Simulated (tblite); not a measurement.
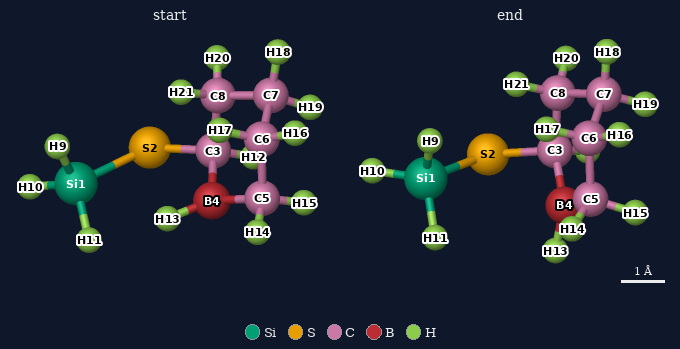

The structure of C5H13BSSi before (left) and after (right) a relaxation, at one scale.

Style: ball-and-stick. Shown at a tilt.

Method: GFN2-xTB geometry optimisation, gas phase in tblite. 

What changed between the two?

H13 moves most after the best rigid fit: 1.74 Å. By element the largest moves are H 1.74 Å, Si 0.50 Å, B 0.43 Å, C 0.29 Å, S 0.19 Å. Some distances before and after: S2–C3 1.785 → 1.856 Å, C3–B4 1.604 → 1.571 Å, C3–H12 1.124 → 1.097 Å, C8–H21 1.117 → 1.093 Å. Bond angles that change, for instance: B4–C3–C8 104.2° → 116.3°, Si1–S2–C3 114.6° → 102.8°, S2–C3–H12 113.4° → 101.6°. Among other motions, torsion angles change about C3–C8 by about 20°, Si1–S2 by about 20°. The energy falls by 0.720 eV in 111 geometry steps. Cost: 1.8 s on 1 thread of Arm Neoverse N1, on a shared host.
